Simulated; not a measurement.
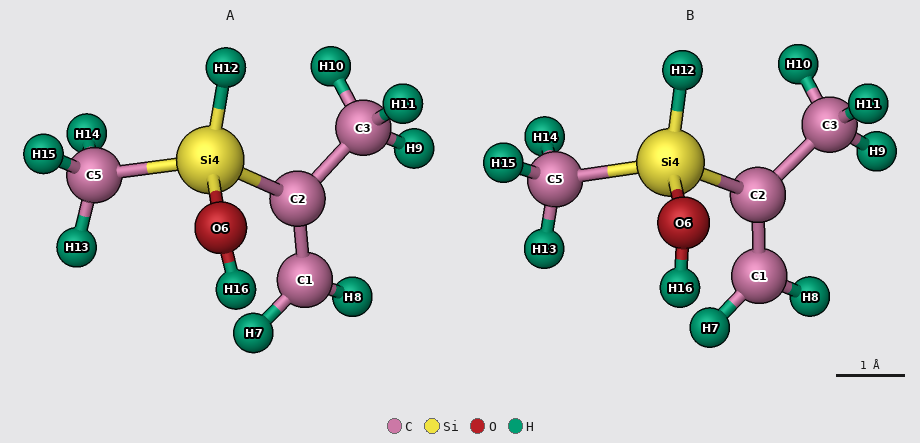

Two geometries of C4H10OSi, drawn at one scale. One is the start of a relaxation, the other its converged end. A ball-and-stick model, seen at a tilt.

These are results of an electronic-structure code, RHF/STO-3G, not measurements. (no spin polarisation; force threshold 0.02 eV/Å; at most 50 steps)

### Which geometry has the lower energy?

Structure B is the relaxed one. The run was meant to prepare an end point of a later path (hydrogen shift) calculation, from a guessed geometry; whether the relaxed structure still is that end point isn't judged here. The largest move after the best rigid fit is that of H16, 0.24 Å. By element the largest moves are H 0.24 Å, C 0.10 Å, O 0.10 Å, Si 0.04 Å. Near-neighbour distances that change, for instance: C2–C3 1.474 → 1.529 Å, C3–H11 1.134 → 1.088 Å, C5–H13 1.127 → 1.082 Å, C1–H8 1.038 → 1.083 Å. Among the angles between lasting bonds that change: Si4–O6–H16 117.6° → 107.9°, C1–C2–Si4 127.5° → 121.5°, C3–C2–Si4 113.5° → 118.1°. After 9 accepted moves (12 points after the start) the energy has fallen by 59.4 kJ/mol. The largest force component goes from 4.5 to 0.012 eV/Å. The line search rejected the trial steps at points 2, 5, 11 of the run, counted from 0.

Limits of the set-up: STO-3G is a minimal basis, so the numbers are rough.

The run behind this (16 atoms in its input) took 24 s of wall time on one thread of Intel Xeon Platinum 8488C (Sapphire Rapids), with a peak memory of 0.14 GiB. Command: `dft run input.yaml --threads 1 --pin off --max-ram 2048MiB --backend cpu --events-out ev --progress --plain --runs-dir out`. The host was shared, so the time is rough. The program was a development build.
